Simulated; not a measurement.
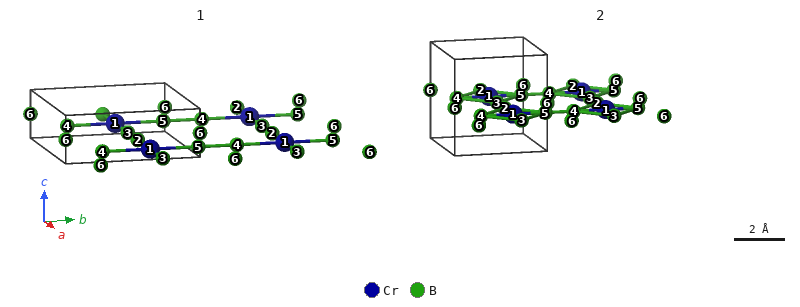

Two geometries of crystalline CrB5 (a generated structure, set up in P4/mmm) (coarse preliminary run), drawn at one scale. One is the start of a relaxation, the other its converged end. The picture is a ball-and-stick view of the cell of the calculation, repeated 2 × 2 × 1 with one cell outlined, seen slightly off an axis.

Computed with an electronic-structure code, DFT PBE, scalar-relativistic, plane waves, PAW. Set-up: plane-wave cutoff 420 eV; k-point mesh 4 × 4 × 4; occupations gaussian; smearing width 0.1 eV; collinear spin; cell and atoms relaxed; force threshold 0.04 eV/Å; at most 70 steps.

### Which geometry has the lower energy?

Structure 1 is the relaxed one. The largest moves relative to the cell, 0.051 Å, are those of B2, B3, B4 and B5. B3 goes along +a. Cr stays in place. The drawn cell changes as follows: a = b 3.850 → 5.585 Å (+45.1 %), c 3.948 → 1.982 Å (−49.8 %); the volume changes by +5.6 %. Some distances before and after: B2–B2 3.948 → 1.982 Å, Cr1–Cr1 3.948 → 1.982 Å, B2–B4 1.892 → 2.818 Å, B2–B6 2.012 → 2.905 Å. The space group stays P4/mmm (No. 123). The energy falls by 5351 meV per atom in 20 accepted moves (23 points after the start). The largest force component goes from 3.1 to 0.004 eV/Å. The pressure goes from 168.69 to 0.32 GPa. The line search rejected the trial step at point 16 of the run. At 2 points the geometry stayed and the basis and grid were re-selected for the new cell (energy shift of 225 meV per atom at most each time). The program noted that the starting moments weren't kept. The run may lie on a higher electronic state than the lowest, so the end point isn't shown to be the ground-state structure. Cost: 2.5 min on 1 thread of Arm Neoverse V1 (shared host), peak memory 0.39 GiB.

Limits of the set-up: the k-point mesh is coarse for a cell with partly filled bands.
